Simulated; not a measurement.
**Geometry relaxation of AlNH₃ClF₂**

System: AlNH₃ClF₂.
Method: RKS PBE/def2-SVP.

It belongs to a series of runs on one base structure; here: end point A relaxed. Figures and captions count atoms from 1; the log counts them from 0 in places.

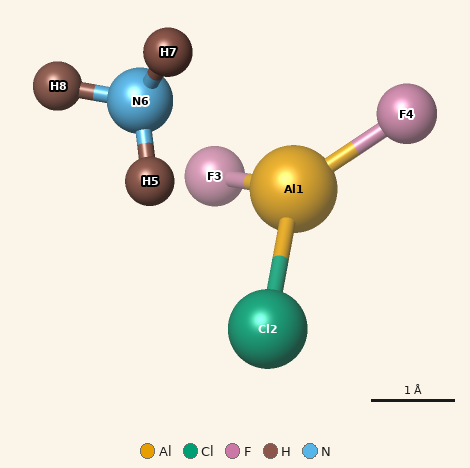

**Figure 1.** The structure as given in the input (ball-and-stick view, seen at a tilt; atoms are numbered from 1 in the order of the input). Sticks mark near contacts. Bond lengths as drawn: Al–Cl 2.19 Å, Al–F 1.66 Å and H–N 1.03 Å.

## The input
```yaml
crystal:
  periodic: [false, false, false]
  atoms:
    - { symbol: Al, position_ang: [-1.003443, -0.900877, -1.032402] }
    - { symbol: Cl, position_ang: [0.143999, 0.590328, -2.156835] }
    - { symbol: F, position_ang: [-0.44, -2.46443, -0.947713] }
    - { symbol: F, position_ang: [-2.560623, -0.546137, -0.564979] }
    - { symbol: H, position_ang: [1.068333, 1.106574, 0.257695] }
    - { symbol: "N", position_ang: [0.777381, 0.638066, 1.123652] }
    - { symbol: H, position_ang: [0.404002, 1.350403, 1.761081] }
    - { symbol: H, position_ang: [1.610252, 0.226074, 1.559301] }
basis:
  gaussian: { orbitals: def2-SVP }
hamiltonian:
  xc: pbe
relax:
  f_tol: 0.03
  max_steps: 50
```

Run as:
```bash
dft run input.yaml --threads 2 --pin off --max-ram 3072MiB --backend cpu --events-out ev --progress --plain --runs-dir out
```

## Log
```
The last accepted step is kept in [file] (removed where the run ends without a failure and the disk answers)
Engine: dft, aarch64-unknown-linux-gnu
Functional definition: PBE
  parameter kappa = 0.804
  parameter beta = 0.06672455060314922
  exchange = pbe_x(kappa = kappa, mu = beta*pi^2/3)
  correlation = pbe_c(beta = beta)
1030 factors; their error is unknown
mean field evaluation 1: about -26060.5912 eV, gradient 7.5e1 eV
mean field evaluation 2: about -26013.3887 eV, gradient 1.6e2 eV
mean field evaluation 4: about -26070.7998 eV, gradient 7.5e0 eV
mean field evaluation 8: about -26070.9256 eV, gradient 4.9e-2 eV
mean field evaluation 16: about -26070.8658 eV, gradient 1.4e-5 eV
mean field -26070.86575890 eV, -958.0866451722 hartree, gradient 1.4e-5 eV, S^2 0.000000; 0 other end points of the search recorded, 0 dependent functions left out
the calculation of the forces begins
reference -26070.86580253 eV, -958.0866467755 hartree; 29, 29 occupied and 64, 64 virtual orbitals, 1030 factors
relax step   1: F+E_penalty+E_count = -26070.86575890 eV  Δ(F+E_penalty+E_count) = +0.000e0 eV  max|allowed force component| = 1.174e0 eV/Å  Δτ_max = 0.0000 Å  (27 SCF iters, accepted)
these checks for a lower state are left out or cut short: starts, cluster_reference, orbital_swaps, neighbouring_geometries, increment
1030 factors; their error is unknown
mean field -26071.10898832 eV, -958.0955836883 hartree, gradient 2.4e-5 eV, S^2 0.000000; 0 other end points of the search recorded, 0 dependent functions left out
the calculation of the forces begins
reference -26071.10903108 eV, -958.0955852599 hartree; 29, 29 occupied and 64, 64 virtual orbitals, 1030 factors
relax step   2: F+E_penalty+E_count = -26071.10898832 eV  Δ(F+E_penalty+E_count) = -2.432e-1 eV  max|allowed force component| = 5.563e-1 eV/Å  Δτ_max = 0.1946 Å  (26 SCF iters, accepted)
these checks for a lower state are left out or cut short: starts, cluster_reference, orbital_swaps, neighbouring_geometries, increment
1030 factors; their error is unknown
mean field -26071.47420079 eV, -958.1090049990 hartree, gradient 1.4e-5 eV, S^2 0.000000; 0 other end points of the search recorded, 0 dependent functions left out
the calculation of the forces begins
reference -26071.47424237 eV, -958.1090065270 hartree; 29, 29 occupied and 64, 64 virtual orbitals, 1030 factors
relax step   3: F+E_penalty+E_count = -26071.47420079 eV  Δ(F+E_penalty+E_count) = -3.652e-1 eV  max|allowed force component| = 7.238e-1 eV/Å  Δτ_max = 0.1969 Å  (27 SCF iters, accepted)
these checks for a lower state are left out or cut short: starts, cluster_reference, orbital_swaps, neighbouring_geometries, increment
1030 factors; their error is unknown
mean field evaluation 32: about -26071.7972 eV, gradient 8.0e0 eV
mean field -26071.91624769 eV, -958.1252499231 hartree, gradient 1.6e-5 eV, S^2 0.000000; 0 other end points of the search recorded, 0 dependent functions left out
the calculation of the forces begins
reference -26071.91628800 eV, -958.1252514045 hartree; 29, 29 occupied and 64, 64 virtual orbitals, 1030 factors
relax step   4: F+E_penalty+E_count = -26071.91624769 eV  Δ(F+E_penalty+E_count) = -4.420e-1 eV  max|allowed force component| = 5.907e-1 eV/Å  Δτ_max = 0.1970 Å  (28 SCF iters, accepted)
these checks for a lower state are left out or cut short: starts, cluster_reference, orbital_swaps, neighbouring_geometries, increment
1030 factors; their error is unknown
mean field -26072.09940781 eV, -958.1319809333 hartree, gradient 1.3e-5 eV, S^2 0.000000; 0 other end points of the search recorded, 0 dependent functions left out
the calculation of the forces begins
reference -26072.09944711 eV, -958.1319823777 hartree; 29, 29 occupied and 64, 64 virtual orbitals, 1030 factors
relax step   5: F+E_penalty+E_count = -26072.09940781 eV  Δ(F+E_penalty+E_count) = -1.832e-1 eV  max|allowed force component| = 1.269e0 eV/Å  Δτ_max = 0.1946 Å  (28 SCF iters, accepted)
these checks for a lower state are left out or cut short: starts, cluster_reference, orbital_swaps, neighbouring_geometries, increment
1030 factors; their error is unknown
mean field -26072.19954482 eV, -958.1356609006 hartree, gradient 9.1e-6 eV, S^2 0.000000; 0 other end points of the search recorded, 0 dependent functions left out
the calculation of the forces begins
reference -26072.19958430 eV, -958.1356623513 hartree; 29, 29 occupied and 64, 64 virtual orbitals, 1030 factors
relax step   6: F+E_penalty+E_count = -26072.19954482 eV  Δ(F+E_penalty+E_count) = -1.001e-1 eV  max|allowed force component| = 4.788e-1 eV/Å  Δτ_max = 0.0699 Å  (27 SCF iters, accepted)
these checks for a lower state are left out or cut short: starts, cluster_reference, orbital_swaps, neighbouring_geometries, increment
1030 factors; their error is unknown
mean field -26072.23681436 eV, -958.1370305309 hartree, gradient 1.7e-5 eV, S^2 0.000000; 0 other end points of the search recorded, 0 dependent functions left out
the calculation of the forces begins
reference -26072.23685401 eV, -958.1370319880 hartree; 29, 29 occupied and 64, 64 virtual orbitals, 1030 factors
relax step   7: F+E_penalty+E_count = -26072.23681436 eV  Δ(F+E_penalty+E_count) = -3.727e-2 eV  max|allowed force component| = 2.047e-1 eV/Å  Δτ_max = 0.1340 Å  (27 SCF iters, accepted)
these checks for a lower state are left out or cut short: starts, cluster_reference, orbital_swaps, neighbouring_geometries, increment
1030 factors; their error is unknown
mean field evaluation 64: about -26072.2465 eV, gradient 6.6e-4 eV
mean field -26072.24650498 eV, -958.1373866545 hartree, gradient 1.2e-5 eV, S^2 0.000000; 0 other end points of the search recorded, 0 dependent functions left out
the calculation of the forces begins
reference -26072.24654465 eV, -958.1373881124 hartree; 29, 29 occupied and 64, 64 virtual orbitals, 1030 factors
relax step   8: F+E_penalty+E_count = -26072.24650498 eV  Δ(F+E_penalty+E_count) = -9.691e-3 eV  max|allowed force component| = 1.346e-1 eV/Å  Δτ_max = 0.0505 Å  (26 SCF iters, accepted)
these checks for a lower state are left out or cut short: starts, cluster_reference, orbital_swaps, neighbouring_geometries, increment
1030 factors; their error is unknown
mean field -26072.24848193 eV, -958.1374593061 hartree, gradient 1.3e-5 eV, S^2 0.000000; 0 other end points of the search recorded, 0 dependent functions left out
the calculation of the forces begins
reference -26072.24852158 eV, -958.1374607634 hartree; 29, 29 occupied and 64, 64 virtual orbitals, 1030 factors
relax step   9: F+E_penalty+E_count = -26072.24848193 eV  Δ(F+E_penalty+E_count) = -1.977e-3 eV  max|allowed force component| = 7.510e-2 eV/Å  Δτ_max = 0.0516 Å  (27 SCF iters, accepted)
these checks for a lower state are left out or cut short: starts, cluster_reference, orbital_swaps, neighbouring_geometries, increment
1030 factors; their error is unknown
mean field -26072.24894539 eV, -958.1374763379 hartree, gradient 1.2e-5 eV, S^2 0.000000; 0 other end points of the search recorded, 0 dependent functions left out
the calculation of the forces begins
reference -26072.24898509 eV, -958.1374777968 hartree; 29, 29 occupied and 64, 64 virtual orbitals, 1030 factors
relax step  10: F+E_penalty+E_count = -26072.24894539 eV  Δ(F+E_penalty+E_count) = -4.635e-4 eV  max|allowed force component| = 2.478e-2 eV/Å  Δτ_max = 0.0063 Å  (28 SCF iters, accepted)
1030 factors; their error is unknown
mean field evaluation 96: about -26072.2489 eV, gradient 7.9e-4 eV
```

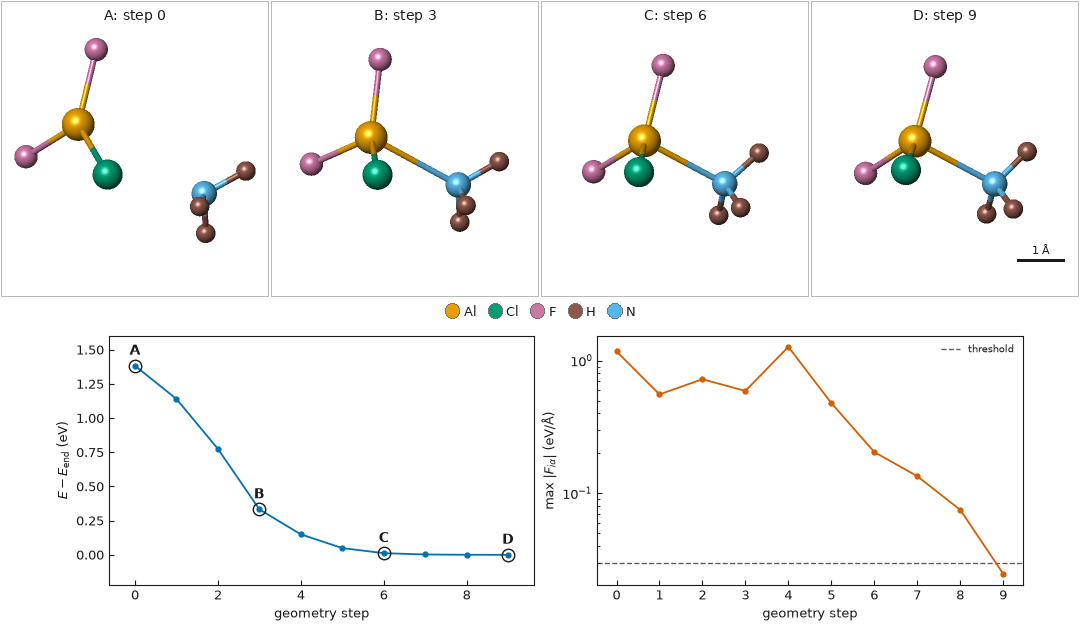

**Figure 2.** Frames of the relaxation (ball-and-stick view, seen at an oblique angle) above the curves, on which the letters mark them (the first geometry is step 0 here and step 1 in the log).

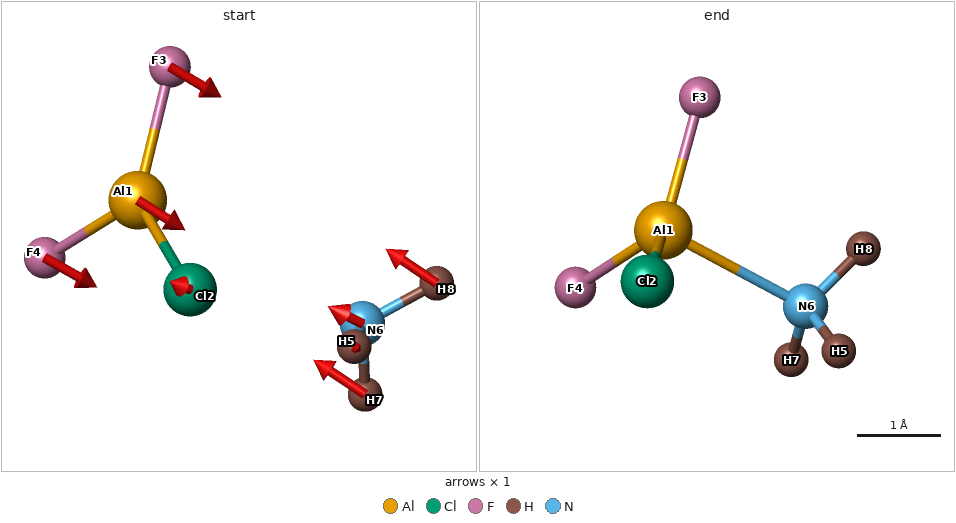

**Figure 3.** Before (left) and after (right) the relaxation, at one scale (ball-and-stick view, seen at an oblique angle). The red arrows give the displacements, at true length. The energy falls by 1.383 eV in 9 geometry steps. Largest force component: 1.2 eV/Å at the start, 0.025 eV/Å at the end. The largest move after the best rigid fit is that of H7, 0.75 Å. Largest moves by element: H 0.75 Å, F 0.74 Å, Al 0.68 Å, N 0.51 Å, Cl 0.33 Å. Among the contacts that change: Al1–N6 3.192 → 2.025 Å, Al1–Cl2 2.192 → 2.128 Å, Al1–F3 1.664 → 1.685 Å. New bonds form: Al1–N6 (3.19 → 2.02 Å). Among the angles that change: F3–Al1–F4 120.2° → 116.7°, Cl2–Al1–F3 119.2° → 116.9°. (Atoms are counted from 1 in the order of the input.)

```
mean field -26072.24894539 eV, -958.1374763379 hartree, gradient 1.2e-5 eV, S^2 0.000000; 1 other end points of the search recorded, 0 dependent functions left out
the calculation of the forces begins
reference -26072.24898509 eV, -958.1374777968 hartree; 29, 29 occupied and 64, 64 virtual orbitals, 1030 factors
Total energy: -26072.24898509 eV, -958.1374777968 hartree
Atom 0 at    -0.574692    -0.496329    -0.687593 Å, force    -0.020184    -0.024782     0.020894 eV/Å
Atom 1 at     0.037860     0.525878    -2.450253 Å, force     0.002814     0.002918    -0.001705 eV/Å
Atom 2 at    -0.018839    -2.074962    -0.489721 Å, force    -0.009649     0.019763    -0.005761 eV/Å
Atom 3 at    -2.122918    -0.161959    -0.111808 Å, force     0.019745    -0.006235    -0.011329 eV/Å
Atom 4 at     1.121493     1.158816     0.329818 Å, force     0.005263     0.004941     0.006331 eV/Å
Atom 5 at     0.522429     0.428209     0.740976 Å, force    -0.000932    -0.000240    -0.003507 eV/Å
Atom 6 at    -0.092626     0.870029     1.440293 Å, force     0.005467    -0.002193    -0.002879 eV/Å
Atom 7 at     1.127194    -0.249681     1.228088 Å, force    -0.002525     0.005830    -0.002044 eV/Å
Dipole moment:     0.700442     0.580530     0.960721 e Å
```

## Trajectory as extended XYZ (Å, eV, eV/Å), 10 frames, from step=1 to step=10
```
8
Properties=species:S:1:pos:R:3:forces:R:3 step=1 energy=-26070.86576
Al   -1.0034   -0.9009   -1.0324    1.0532   1.1743  -0.0257
Cl    0.1440    0.5903   -2.1568   -0.6650  -0.8199   0.4211
F    -0.4400   -2.4644   -0.9477    0.0031   0.0059   0.0000
F    -2.5606   -0.5461   -0.5650    0.0038   0.0031  -0.0025
H     1.0683    1.1066    0.2577    0.1217   0.1255   0.0248
N     0.7774    0.6381    1.1237   -0.5231  -0.4974  -0.4255
H     0.4040    1.3504    1.7611    0.0021   0.0005   0.0042
H     1.6103    0.2261    1.5593    0.0042   0.0081   0.0034
8
Properties=species:S:1:pos:R:3:forces:R:3 step=2 energy=-26071.10899
Al   -0.9107   -0.8285   -0.8774    0.4895   0.5563  -0.0475
Cl    0.1303    0.5681   -2.1216   -0.1754  -0.2121   0.0935
F    -0.4153   -2.4261   -0.9475    0.0354   0.1895   0.2507
F    -2.5263   -0.5173   -0.5675    0.2329   0.0126   0.2130
H     1.0751    1.1177    0.2338    0.0322   0.0301   0.0308
N     0.7318    0.5997    1.0560   -0.4477  -0.4030  -0.4953
H     0.3585    1.2990    1.7116   -0.1205  -0.0568  -0.0180
H     1.5563    0.1874    1.5124   -0.0463  -0.1166  -0.0271
8
Properties=species:S:1:pos:R:3:forces:R:3 step=3 energy=-26071.47420
Al   -0.7938   -0.7220   -0.7601    0.0653  -0.0078   0.4188
Cl    0.1358    0.5776   -2.1387    0.1286   0.2041  -0.3025
F    -0.3357   -2.3458   -0.8520    0.0301   0.4843   0.3245
F    -2.4365   -0.4466   -0.4748    0.5401   0.0297   0.2319
H     1.0616    1.1094    0.1946   -0.1789  -0.2319   0.2459
N     0.6492    0.5266    0.9550   -0.2108  -0.0976  -0.7238
H     0.2645    1.1999    1.6363   -0.2484  -0.1342  -0.0915
H     1.4548    0.1009    1.4395   -0.1261  -0.2467  -0.1033
8
Properties=species:S:1:pos:R:3:forces:R:3 step=4 energy=-26071.91625
Al   -0.6714   -0.6070   -0.6571   -0.2170  -0.3536   0.5430
Cl    0.1514    0.6011   -2.1705    0.2292   0.3632  -0.5404
F    -0.2454   -2.2431   -0.7217    0.1421   0.4194   0.2776
F    -2.3181   -0.3691   -0.3499    0.4581   0.1414   0.2219
H     1.0394    1.0923    0.1540   -0.4751  -0.5907   0.4831
N     0.5556    0.4448    0.8413    0.4216   0.5694  -0.5604
H     0.1524    1.0855    1.5494   -0.3431  -0.2099  -0.2076
H     1.3359   -0.0045    1.3543   -0.2158  -0.3393  -0.2173
8
Properties=species:S:1:pos:R:3:forces:R:3 step=5 energy=-26072.09941
Al   -0.5797   -0.5191   -0.5977   -0.7778  -0.7123  -0.7119
Cl    0.1569    0.6246   -2.2563    0.0314   0.0423  -0.0426
F    -0.1453   -2.1481   -0.5874    0.2083   0.1573   0.1301
F    -2.2051   -0.2835   -0.2166    0.1648   0.1989   0.1383
H     1.0175    1.0719    0.1389   -0.4045  -0.5112   0.4341
N     0.4909    0.3906    0.7569    1.2689   1.2472   0.6658
H     0.0352    0.9835    1.4800   -0.2001  -0.2500  -0.3140
H     1.2295   -0.1200    1.2820   -0.2910  -0.1723  -0.2998
8
Properties=species:S:1:pos:R:3:forces:R:3 step=6 energy=-26072.19954
Al   -0.6021   -0.5310   -0.6628   -0.1546  -0.1859   0.0843
Cl    0.1510    0.6273   -2.3080   -0.1064  -0.1232   0.0287
F    -0.1109   -2.1414   -0.5351    0.0689   0.2052  -0.0582
F    -2.1908   -0.2570   -0.1605    0.1873   0.1018  -0.0791
H     1.0502    1.1011    0.1836   -0.2003  -0.2612   0.2368
N     0.5064    0.4092    0.7466    0.4788   0.4722   0.2821
H    -0.0039    0.9518    1.4686   -0.0777  -0.1585  -0.2557
H     1.2000   -0.1600    1.2674   -0.1960  -0.0505  -0.2389
8
Properties=species:S:1:pos:R:3:forces:R:3 step=7 energy=-26072.23681
Al   -0.5867   -0.5107   -0.6821   -0.0613  -0.0763   0.0615
Cl    0.0839    0.5722   -2.4100   -0.0822  -0.1281   0.1855
F    -0.0563   -2.1062   -0.5083   -0.0092   0.2008  -0.0514
F    -2.1544   -0.2025   -0.1299    0.1904   0.0229  -0.0878
H     1.0920    1.1339    0.2629   -0.0088  -0.0328   0.1000
N     0.5198    0.4234    0.7485    0.0315   0.0116   0.1775
H    -0.0561    0.9050    1.4621    0.0484  -0.0740  -0.2047
H     1.1576   -0.2152    1.2565   -0.1087   0.0760  -0.1806
8
Properties=species:S:1:pos:R:3:forces:R:3 step=8 energy=-26072.24650
Al   -0.5809   -0.5046   -0.6815   -0.0382  -0.0437   0.0328
Cl    0.0643    0.5509   -2.4200   -0.0450  -0.0533   0.0163
F    -0.0267   -2.0886   -0.4879   -0.0507   0.1346  -0.0327
F    -2.1351   -0.1734   -0.1080    0.1322  -0.0292  -0.0666
H     1.1147    1.1537    0.3022   -0.0039  -0.0130   0.0302
N     0.5220    0.4290    0.7338   -0.0291  -0.0366   0.0577
H    -0.0868    0.8763    1.4350    0.0076   0.0270  -0.0172
H     1.1286   -0.2433    1.2263    0.0271   0.0141  -0.0205
8
Properties=species:S:1:pos:R:3:forces:R:3 step=9 energy=-26072.24848
Al   -0.5731   -0.4951   -0.6852   -0.0653  -0.0718   0.0110
Cl    0.0345    0.5230   -2.4516    0.0136   0.0140   0.0034
F    -0.0205   -2.0776   -0.4952   -0.0164   0.0716   0.0087
F    -2.1264   -0.1636   -0.1165    0.0751  -0.0096  -0.0083
H     1.1233    1.1596    0.3308    0.0129   0.0124   0.0076
N     0.5248    0.4301    0.7441   -0.0319  -0.0198  -0.0675
H    -0.0901    0.8712    1.4422   -0.0226   0.0272   0.0278
H     1.1275   -0.2477    1.2312    0.0347  -0.0242   0.0173
8
Properties=species:S:1:pos:R:3:forces:R:3 step=10 energy=-26072.24894
Al   -0.5747   -0.4963   -0.6876   -0.0202  -0.0248   0.0209
Cl    0.0379    0.5259   -2.4503    0.0028   0.0029  -0.0017
F    -0.0188   -2.0750   -0.4897   -0.0096   0.0198  -0.0058
F    -2.1229   -0.1620   -0.1118    0.0197  -0.0062  -0.0113
H     1.1215    1.1588    0.3298    0.0053   0.0049   0.0063
N     0.5224    0.4282    0.7410   -0.0009  -0.0002  -0.0035
H    -0.0926    0.8700    1.4403    0.0055  -0.0022  -0.0029
H     1.1272   -0.2497    1.2281   -0.0025   0.0058  -0.0020
```

## Results in brief

```csv
quantity,value
outcome,converged
total energy,−26072.2490 eV
mean-field energy,−26072.2490 eV
largest force (length of the vector) at the end,0.038 eV/Å
hardware,"2 threads of Arm Neoverse V2, 24 GiB of memory available, shared host"
wall time,17 s (CPU time 33 s)
peak memory,0.15 GiB
```
